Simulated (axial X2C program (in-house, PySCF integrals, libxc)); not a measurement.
## Relativistic diatomic calculation for BhC

- system: BhC, single determinant with Ω = 3/2.
- method: PBE0, two-component X2C with atomic mean-field Coulomb and Gaunt terms, Bh dyall-cv3z, C dyall-v3z (cores contracted) (axial X2C program (in-house, PySCF integrals, libxc))

**Outcome**

```
   quantity                                                                 value
    outcome                           not converged in a step after the SCF shown
   hardware  1 thread of Arm Neoverse V2, 24 GiB of memory available, shared host
  wall time                                                                  14 s
peak memory                                                              0.75 GiB
```

**Diagnosis**

The SCF whose log is shown converged, but a later step did not. The run therefore gave no full result.

**Input file**
```
{"zs": [107, 6], "q": 0, "bas": ["dyall-cv3z", "dyall-v3z"], "levels": ["PBE0", "HF", "B97-3"], "cc": true, "r0": 1.95, "thr": -1.0, "nmax": 90, "npts": 10, "nst": 2, "ntry": 6}
```

The line is the task of a batch: nuclear charges, charge, bases, the levels to run, a first guess of the distance and further settings. This report covers PBE0 with spin-orbit coupling. The log is that of the reference distance 1.789 Å.

The run was one of a batch that the task file lists, launched with:
```bash
python <driver script> task.json out
```

**The program's output**
```
two-component X2C + atomic mean field  PBE0
basis functions 263  fitting functions 1197  grid points 5078
iter        total energy     max residual
   1     -41742.716012225     5.65e+01
   2     -41745.412637691     4.91e+01
   3     -41746.723860510     4.14e+01
   4     -41748.692457523     2.23e+01
   5     -41749.007847246     9.04e+00
   6     -41749.160998400     5.16e+00
   7     -41749.261500906     2.07e+00
   8     -41749.282400179     2.86e+00
   9     -41749.299686484     8.80e-01
  10     -41749.301660563     1.21e+00
  11     -41749.306284098     4.10e-01
  12     -41749.306876475     5.86e-01
  13     -41749.308298839     2.89e-01
  14     -41749.308676734     2.90e-01
  15     -41749.309334629     9.73e-02
  16     -41749.309881155     1.08e-01
  17     -41749.310396489     3.18e-01
  18     -41749.310867329     1.07e-01
  19     -41749.311183479     2.16e-01
  20     -41749.311453315     9.48e-02
  21     -41749.311717372     8.67e-02
  22     -41749.311932835     4.84e-02
  23     -41749.312040362     3.00e-02
  24     -41749.312180171     6.30e-02
  25     -41749.312225486     1.14e-01
  26     -41749.312288362     4.47e-02
  27     -41749.312342839     3.52e-02
  28     -41749.312401919     3.97e-02
  29     -41749.312452640     2.86e-02
  30     -41749.312477569     1.84e-02
  31     -41749.312493281     1.50e-02
  32     -41749.312501115     1.55e-02
  33     -41749.312505578     4.99e-03
  34     -41749.312507846     8.45e-03
  35     -41749.312508769     6.70e-03
  36     -41749.312509941     6.33e-03
  37     -41749.312510477     2.99e-03
  38     -41749.312510732     7.70e-03
  39     -41749.312510802     6.03e-03
  40     -41749.312510957     1.24e-03
  41     -41749.312510974     2.10e-03
  42     -41749.312511009     6.95e-04
  43     -41749.312511016     1.71e-03
  44     -41749.312511028     5.13e-04
  45     -41749.312511030     5.20e-04
  46     -41749.312511032     1.08e-04
  47     -41749.312511033     2.78e-04
  48     -41749.312511033     1.96e-04
  49     -41749.312511034     8.29e-05
  50     -41749.312511034     4.84e-05
  51     -41749.312511034     8.07e-05
  52     -41749.312511034     6.43e-05
  53     -41749.312511034     3.80e-05
  54     -41749.312511034     1.64e-05
converged
one-electron -56598.61653557  Coulomb 15373.13615385  exact exchange -161.90634677  xc functional -499.07343523  nuclear repulsion 189.90037418  atomic mean-field constant -52.75272149
```

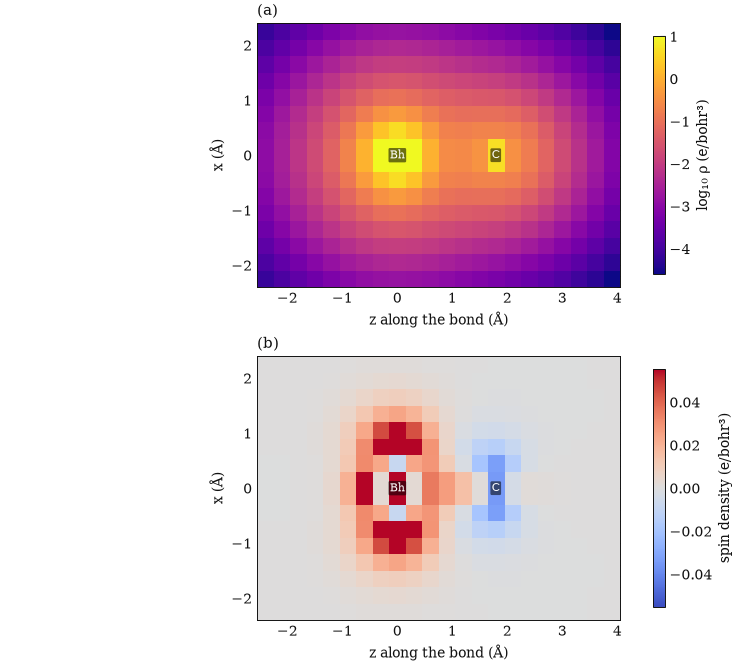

(a) electron density on a logarithmic scale; (b) spin density, in a plane that holds the axis, at 1.79 Å, on points 0.3 Å apart (one half computed, the other mirrored); the structure near the nuclei is finer than these points.

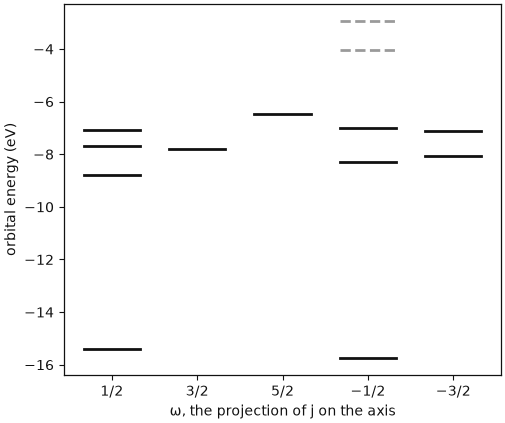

Orbital energies near the frontier at 1.79 Å, filled (solid) and empty (dashed). The highest filled spinor (5/2; 99 % Bh d) lies at −6.47 eV, the lowest empty one (−1/2; 46 % Bh s, 35 % Bh d) at −4.03 eV.
